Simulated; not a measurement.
# A breaking trace: apex to apex contact, between Al (111) faces with pyramids

Wanted: the geometry, energy and conductance at each step of a pull.

Calculated with an electronic-structure code; DFT PBE, plane waves, PAW; relaxation of a junction, electrodes held but for their tips, in the first sound run; inputs show where later runs differ.

## 1. Starting point

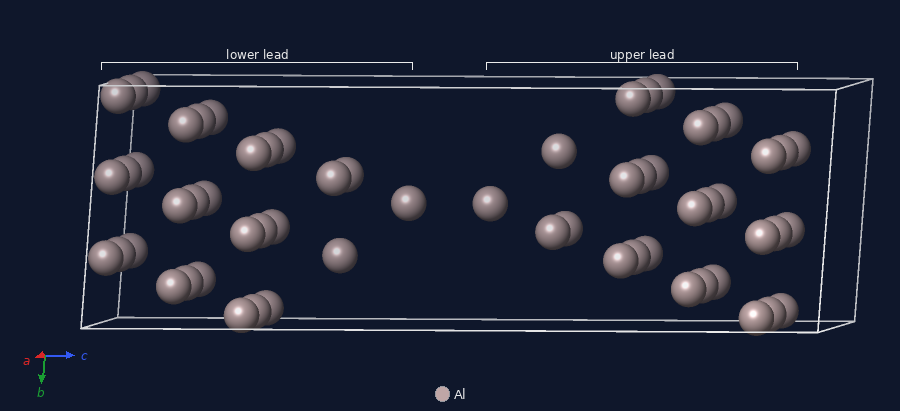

Start, viewed from the side, with the c axis across the page; aluminium light grey.

The cell holds 62 atoms: 62 Al. Cell: a = 8.570 Å, b = 8.570 Å, c = 23.237 Å, α = 90.0°, β = 90.0°, γ = 60.0°. Electrodes: Al (111) 3x3 face with a four-atom pyramid; the apex atoms were set 2.571 Å apart. Regions: lower lead, 31 atoms (31 Al); upper lead, 31 atoms (31 Al). The structure is stacked along c, and the current runs across the ab planes.

## 2. Relaxing the junction, displacement 0 Å

The electrodes' tips relax, while 54 atoms stay at the lead's spacing, so that the ends still repeat as a lead.

The input, input.yaml:

```yaml
crystal:
  lattice:
    - [8.570134188, 0.0, 0.0]
    - [4.285067094, 7.4219539206, 0.0]
    - [0.0, 0.0, 23.2369467319]
  atoms:
    - { symbol: Al, position: [0.722222222, 0.722222222, 0.0] }
    - { symbol: Al, position: [0.722222222, 0.055555556, 0.0] }
    - { symbol: Al, position: [0.722222222, 0.388888889, 0.0] }
    - { symbol: Al, position: [0.055555556, 0.722222222, 0.0] }
    - { symbol: Al, position: [0.055555556, 0.055555556, 0.0] }
    - { symbol: Al, position: [0.055555556, 0.388888889, 0.0] }
    - { symbol: Al, position: [0.388888889, 0.722222222, 0.0] }
    - { symbol: Al, position: [0.388888889, 0.055555556, 0.0] }
    - { symbol: Al, position: [0.388888889, 0.388888889, 0.0] }
    - { symbol: Al, position: [0.833333333, 0.833333333, 0.100378725] }
    - { symbol: Al, position: [0.833333333, 0.166666667, 0.100378725] }
    - { symbol: Al, position: [0.833333333, 0.5, 0.100378725] }
    - { symbol: Al, position: [0.166666667, 0.833333333, 0.100378725] }
    - { symbol: Al, position: [0.166666667, 0.166666667, 0.100378725] }
    - { symbol: Al, position: [0.166666667, 0.5, 0.100378725] }
    - { symbol: Al, position: [0.5, 0.833333333, 0.100378725] }
    - { symbol: Al, position: [0.5, 0.166666667, 0.100378725] }
    - { symbol: Al, position: [0.5, 0.5, 0.100378725] }
    - { symbol: Al, position: [0.944444444, 0.944444444, 0.20075745] }
    - { symbol: Al, position: [0.944444444, 0.277777778, 0.20075745] }
    - { symbol: Al, position: [0.944444444, 0.611111111, 0.20075745] }
    - { symbol: Al, position: [0.277777778, 0.944444444, 0.20075745] }
    - { symbol: Al, position: [0.277777778, 0.277777778, 0.20075745] }
    - { symbol: Al, position: [0.277777778, 0.611111111, 0.20075745] }
    - { symbol: Al, position: [0.611111111, 0.944444444, 0.20075745] }
    - { symbol: Al, position: [0.611111111, 0.277777778, 0.20075745] }
    - { symbol: Al, position: [0.611111111, 0.611111111, 0.20075745] }
    - { symbol: Al, position: [0.388888889, 0.388888889, 0.301136175] }
    - { symbol: Al, position: [0.722222222, 0.388888889, 0.301136175] }
    - { symbol: Al, position: [0.388888889, 0.722222222, 0.301136175] }
    - { symbol: Al, position: [0.5, 0.5, 0.39448839] }
    - { symbol: Al, position: [0.5, 0.5, 0.505132885] }
    - { symbol: Al, position: [0.611111111, 0.611111111, 0.5984851] }
    - { symbol: Al, position: [0.277777778, 0.611111111, 0.5984851] }
    - { symbol: Al, position: [0.611111111, 0.277777778, 0.5984851] }
    - { symbol: Al, position: [0.388888889, 0.388888889, 0.698863825] }
    - { symbol: Al, position: [0.388888889, 0.722222222, 0.698863825] }
    - { symbol: Al, position: [0.388888889, 0.055555556, 0.698863825] }
    - { symbol: Al, position: [0.722222222, 0.388888889, 0.698863825] }
    - { symbol: Al, position: [0.722222222, 0.722222222, 0.698863825] }
    - { symbol: Al, position: [0.722222222, 0.055555556, 0.698863825] }
    - { symbol: Al, position: [0.055555556, 0.388888889, 0.698863825] }
    - { symbol: Al, position: [0.055555556, 0.722222222, 0.698863825] }
    - { symbol: Al, position: [0.055555556, 0.055555556, 0.698863825] }
    - { symbol: Al, position: [0.5, 0.5, 0.79924255] }
    - { symbol: Al, position: [0.5, 0.833333333, 0.79924255] }
    - { symbol: Al, position: [0.5, 0.166666667, 0.79924255] }
    - { symbol: Al, position: [0.833333333, 0.5, 0.79924255] }
    - { symbol: Al, position: [0.833333333, 0.833333333, 0.79924255] }
    - { symbol: Al, position: [0.833333333, 0.166666667, 0.79924255] }
    - { symbol: Al, position: [0.166666667, 0.5, 0.79924255] }
    - { symbol: Al, position: [0.166666667, 0.833333333, 0.79924255] }
    - { symbol: Al, position: [0.166666667, 0.166666667, 0.79924255] }
    - { symbol: Al, position: [0.611111111, 0.611111111, 0.899621275] }
    - { symbol: Al, position: [0.611111111, 0.944444444, 0.899621275] }
    - { symbol: Al, position: [0.611111111, 0.277777778, 0.899621275] }
    - { symbol: Al, position: [0.944444444, 0.611111111, 0.899621275] }
    - { symbol: Al, position: [0.944444444, 0.944444444, 0.899621275] }
    - { symbol: Al, position: [0.944444444, 0.277777778, 0.899621275] }
    - { symbol: Al, position: [0.277777778, 0.611111111, 0.899621275] }
    - { symbol: Al, position: [0.277777778, 0.944444444, 0.899621275] }
    - { symbol: Al, position: [0.277777778, 0.277777778, 0.899621275] }
kpoints:
  mp_grid: { grid: [2, 2, 1] }
scf:
  occupations: { method: fermi_dirac, width: 0.1 }
hamiltonian:
  xc: pbe
relax:
  constraints:
    - { sites: [0, 1, 2, 3, 4, 5, 6, 7, 8, 9, 10, 11, 12, 13, 14, 15, 16, 17, 18, 19, 20, 21, 22, 23, 24, 25, 26, 35, 36, 37, 38, 39, 40, 41, 42, 43, 44, 45, 46, 47, 48, 49, 50, 51, 52, 53, 54, 55, 56, 57, 58, 59, 60, 61] }
  f_tol: 0.05
  max_steps: 45
```

The run is started by

```sh
dft run input.yaml --threads 16 --pin off --max-ram 61440MiB --backend cuda --events-out ev --progress --plain --runs-dir out --max-vram 78GiB
```

Numbers of over 12 decimals in the logs are rounded to 6 here.

Output:

```text
Engine: dft, aarch64-unknown-linux-gnu
Pseudopotentials: kind: paw
Pseudopotential: Al, paw, valence charge 3, recommended cutoff 420 eV (normal), Al.paw
Functional definition: PBE
  parameter kappa = 0.804
  parameter beta = 0.066725
  exchange = pbe_x(kappa = kappa, mu = beta*pi^2/3)
  correlation = pbe_c(beta = beta)
[...]
Crystal: 62 atoms, lattice volume = 1478.036 Å³
Basis set: ecut = 420 eV, 28955 PW (Γ), exchange–correlation on 120×120×320 points (8 copies of the dense FFT grid, shifted against one another)
Bands: 155, of which v1, the nominal top of the filled ones, is band 93 counted from 1 (92 counted from 0)
Symmetry: 12 space group operations
Space group: P-3m1 (ITA 164), of the structure as read, at distance tolerance 1.1e-4 Å
k-points: 2 of 4
Non-local potential: Al, projectors of the file, l = 0: 2, l = 1: 2, l = 2: 1
PAW form: soft (Blöchl's): semilocal exchange-correlation on the pseudo side does not see the compensation charge
PAW one-centre angular grid: Al, 110 points (default); XC on 64 Gauss nodes
Initial density: superposition of atomic densities (neutral atoms: chi_scale 0, normalization atom), corrected by the library's trained network
Initial wavefunctions: pseudopotential atomic-orbital guess
[...]
Functional: x = pbe(κ = 0.804, μ = 0.219515), c = pbe(β = 0.066725)
SCF iter   1: F=—  HF=-33316.225379 eV  |F-HF|=—  |Δ(HF+E_count)|=         —  Δρ=2.20e-3  dr2=3.58e-1  ethr=1.77e-3  ⟨swp⟩=9.0  Hψ=1868  notcnv=0  defer=6
preconditioner: auto → LDOS  [metal: Δε(μ)=0.112 eV  Ē_g=6.299 eV  σ=0.100 eV  W_gap=0.27  n_scr=188 (ndim 8)  ℏωp=13.2 eV  f_vac=0.157  D(μ)=33.71/eV (n_scr^D=212)  β→1.0]
SCF iter   2: F=—  HF=-33316.196259 eV  |F-HF|=—  |Δ(HF+E_count)|=   2.91e-2  Δρ=9.02e-4  dr2=8.54e-2  ethr=1.93e-4  ⟨swp⟩=3.5  Hψ=542  notcnv=0  defer=13
[...]
SCF iter   6: F=-33316.190950 eV  HF=-33316.190951 eV  |F-HF|=9.03e-7  |Δ(HF+E_count)|=   3.81e-6  Δρ=9.43e-6  dr2=3.00e-6  ethr=3.13e-8  ⟨swp⟩=4.0  Hψ=882  notcnv=0
SCF 1 converged in 6 iterations: F = -33316.190950 eV  dr2 = 3.00e-6
  greatest PAW one-centre occupation: 0.484 electrons in one spin orbital (limit 2), on the Al atom at site 29 (counted from 0), in its partial waves of l = 0
relax step   1: F+E_penalty+E_count = -33316.19094962 eV  Δ(F+E_penalty+E_count) = +0.000e0 eV  max|allowed force component| = 1.105e0 eV/Å  Δτ_max = 0.0000 Å  (6 SCF iters, dr2 threshold 6.25e-5 eV, accepted)
[...]
iter 1 solved again at ethr=4.81e-4 eV; its pass at ethr=3.10e-3 eV (dr2=8.96e-1 eV) is discarded
SCF iter   1: F=—  HF=-33316.686305 eV  |F-HF|=—  |Δ(HF+E_count)|=         —  Δρ=3.57e-3  dr2=9.12e-1  ethr=4.81e-4  ⟨swp⟩=1.0  Hψ=1316  notcnv=0  defer=20
preconditioner: auto → LDOS  [metal: Δε(μ)=0.148 eV  Ē_g=6.338 eV  σ=0.100 eV  W_gap=0.35  n_scr=188 (ndim 8)  ℏωp=13.2 eV  f_vac=0.167  D(μ)=31.80/eV (n_scr^D=188)  β→1.0]
SCF iter   2: F=—  HF=-33316.550893 eV  |F-HF|=—  |Δ(HF+E_count)|=   1.35e-1  Δρ=1.36e-3  dr2=9.88e-2  ethr=4.81e-4  ⟨swp⟩=2.0  Hψ=455  notcnv=0  defer=20
[...]
SCF iter   6: F=-33316.546663 eV  HF=-33316.546663 eV  |F-HF|=1.05e-7  |Δ(HF+E_count)|=   1.76e-5  Δρ=9.50e-6  dr2=2.57e-6  ethr=4.10e-8  ⟨swp⟩=3.0  Hψ=1159  notcnv=0
SCF 2 converged in 6 iterations: F = -33316.546663 eV  dr2 = 2.57e-6
  greatest PAW one-centre occupation: 0.482 electrons in one spin orbital (limit 2), on the Al atom at site 33 (counted from 0), in its partial waves of l = 0
relax step   2: F+E_penalty+E_count = -33316.54666291 eV  Δ(F+E_penalty+E_count) = -3.557e-1 eV  max|allowed force component| = 4.861e-1 eV/Å  Δτ_max = 0.1855 Å  (6 SCF iters, dr2 threshold 7.63e-5 eV, accepted)
[...]
SCF iter   1: F=—  HF=-33316.611031 eV  |F-HF|=—  |Δ(HF+E_count)|=         —  Δρ=7.99e-4  dr2=4.03e-2  ethr=2.59e-4  ⟨swp⟩=2.0  Hψ=656  notcnv=0  defer=21
[...]
SCF iter   5: F=-33316.603909 eV  HF=-33316.603913 eV  |F-HF|=3.45e-6  |Δ(HF+E_count)|=   5.55e-6  Δρ=7.69e-6  dr2=4.38e-6  ethr=7.94e-9  ⟨swp⟩=4.0  Hψ=906  notcnv=0
SCF 3 converged in 5 iterations: F = -33316.603909 eV  dr2 = 4.38e-6
[...]
relax step   3: F+E_penalty+E_count = -33316.60390928 eV  Δ(F+E_penalty+E_count) = -5.725e-2 eV  max|allowed force component| = 3.371e-2 eV/Å  Δτ_max = 0.0532 Å  (5 SCF iters, dr2 threshold 1.48e-5 eV, accepted)
[...]
SCF 4 converged in 4 iterations: F = -33316.603912 eV  dr2 = 2.26e-8
relax step   4: F+E_penalty+E_count = -33316.60391225 eV  Δ(F+E_penalty+E_count) = -2.972e-6 eV  max|allowed force component| = 3.376e-2 eV/Å  Δτ_max = 0.0000 Å  (4 SCF iters, accepted)
SCF converged after 4 iterations
[...]
- { symbol: Al, position: [0.722222, 0.722222, 0.0] }
    - { symbol: Al, position: [0.722222222, 0.055556, 0.0] }
    - { symbol: Al, position: [0.722222, 0.388889, 0.0] }
    - { symbol: Al, position: [0.055556, 0.722222, 0.0] }
    - { symbol: Al, position: [0.055556, 0.055556, 0.0] }
    - { symbol: Al, position: [0.055556, 0.388889, 0.0] }
    - { symbol: Al, position: [0.388889, 0.722222, 0.0] }
    - { symbol: Al, position: [0.388889, 0.055556, 0.0] }
    - { symbol: Al, position: [0.388889, 0.388889, 0.0] }
    - { symbol: Al, position: [0.833333, 0.833333, 0.100378725] }
    - { symbol: Al, position: [0.833333333, 0.166667, 0.100378725] }
    - { symbol: Al, position: [0.833333, 0.500000, 0.100378725] }
    - { symbol: Al, position: [0.166667, 0.833333, 0.100378725] }
    - { symbol: Al, position: [0.166667, 0.166667, 0.100378725] }
    - { symbol: Al, position: [0.166667, 0.500000, 0.100378725] }
    - { symbol: Al, position: [0.5, 0.833333, 0.100378725] }
    - { symbol: Al, position: [0.500000, 0.166667, 0.100378725] }
    - { symbol: Al, position: [0.500000, 0.500000, 0.100378725] }
    - { symbol: Al, position: [0.944444, 0.944444, 0.20075745] }
    - { symbol: Al, position: [0.944444, 0.277777778, 0.20075745] }
    - { symbol: Al, position: [0.944444, 0.611111, 0.20075745] }
    - { symbol: Al, position: [0.277778, 0.944444, 0.20075745] }
    - { symbol: Al, position: [0.277778, 0.277777778, 0.20075745] }
    - { symbol: Al, position: [0.277778, 0.611111111, 0.20075745] }
    - { symbol: Al, position: [0.611111, 0.944444, 0.20075745] }
    - { symbol: Al, position: [0.611111111, 0.277777778, 0.20075745] }
    - { symbol: Al, position: [0.611111111, 0.611111111, 0.20075745] }
    - { symbol: Al, position: [0.388501, 0.388501, 0.294478] }
    - { symbol: Al, position: [0.722998, 0.388501, 0.294478] }
    - { symbol: Al, position: [0.388501, 0.722998, 0.294478] }
    - { symbol: Al, position: [0.500000, 0.500000, 0.385956] }
    - { symbol: Al, position: [0.500000, 0.500000, 0.513665] }
    - { symbol: Al, position: [0.611499, 0.611499, 0.605143] }
    - { symbol: Al, position: [0.277002, 0.611499, 0.605143] }
    - { symbol: Al, position: [0.611499, 0.277002, 0.605143] }
    - { symbol: Al, position: [0.388889, 0.388889, 0.698864] }
    - { symbol: Al, position: [0.388889, 0.722222, 0.698864] }
    - { symbol: Al, position: [0.388889, 0.055556, 0.698864] }
    - { symbol: Al, position: [0.722222, 0.388889, 0.698864] }
    - { symbol: Al, position: [0.722222, 0.722222, 0.698864] }
[...]
- { symbol: Al, position: [0.166667, 0.500000, 0.799243] }
    - { symbol: Al, position: [0.166667, 0.833333, 0.799243] }
    - { symbol: Al, position: [0.166667, 0.166667, 0.799243] }
    - { symbol: Al, position: [0.611111111, 0.611111111, 0.899621] }
    - { symbol: Al, position: [0.611111, 0.944444, 0.899621] }
    - { symbol: Al, position: [0.611111111, 0.277777778, 0.899621] }
    - { symbol: Al, position: [0.944444, 0.611111, 0.899621] }
    - { symbol: Al, position: [0.944444, 0.944444, 0.899621] }
    - { symbol: Al, position: [0.944444, 0.277777778, 0.899621] }
    - { symbol: Al, position: [0.277778, 0.611111111, 0.899621] }
    - { symbol: Al, position: [0.277778, 0.944444, 0.899621] }
    - { symbol: Al, position: [0.277778, 0.277777778, 0.899621] }
```

The job ended after 1.8 s (1 × NVIDIA GB200 with 16 threads of Arm Neoverse V2, shared host; peak memory 1.3 GiB).

Step by step:

| step | energy less that of the first step (eV) | largest force component (eV/Å) |
| --- | --- | --- |
| 1 | 0.0000 | 1.1047 |
| 2 | -0.3557 | 0.4861 |
| 3 | -0.4130 | 0.0337 |
| 4 | -0.4130 | 0.0338 |

Forces are held to the 12 operations that the run works with; a distortion that breaks them can't arise in this run.

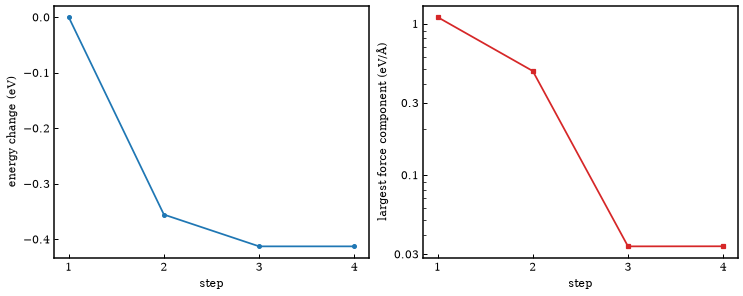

Energy and largest force along the relaxation.

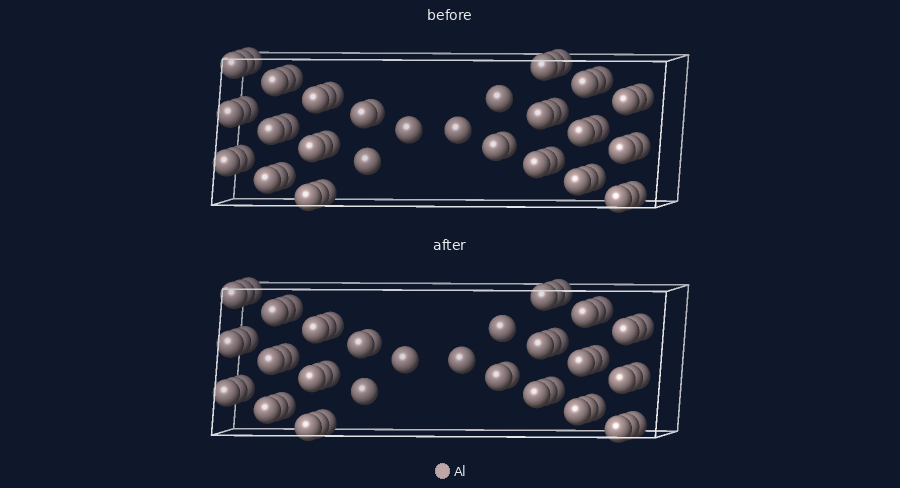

Before and after, at one scale.

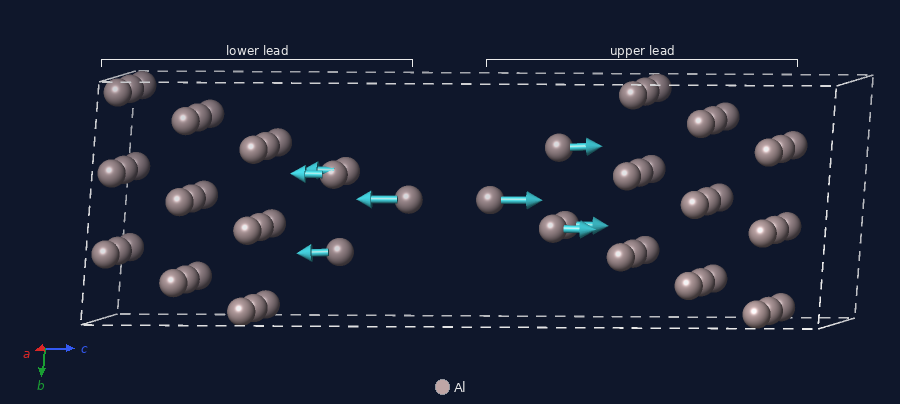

Displacements in the relaxation, exaggerated; the longest in the cell stands for 0.20 Å.

The atoms that moved most (Å):

| atom | dx | dy | dz | length |
| --- | --- | --- | --- | --- |
| Al31 | 0.000 | 0.000 | -0.198 | 0.198 |
| Al32 | 0.000 | 0.000 | 0.198 | 0.198 |
| Al34 | -0.005 | 0.003 | 0.155 | 0.155 |
| Al33 | 0.005 | 0.003 | 0.155 | 0.155 |
| Al35 | 0.000 | -0.006 | 0.155 | 0.155 |
| Al28 | -0.005 | -0.003 | -0.155 | 0.155 |
| Al29 | 0.005 | -0.003 | -0.155 | 0.155 |
| Al30 | 0.000 | 0.006 | -0.155 | 0.155 |

Numbers from this step:

```yaml
energy_at_zero_smearing: -33316.0949 eV
```

The largest force component on a free atom ends at 0.034 eV/Å, under the limit of 0.05. The apex atoms end 2.97 Å apart.

(Continued in part 2 of 7.)

[Logs are printed without paths, hosts, clocks, repeated set-up lines and the standing remarks that a program may print on its own settings, such as how far it seeks lower states.]

[Hosts, paths, dates, database ids (printed as entryN), source tags and the programs' standing remarks are cut or masked in the printed files.]
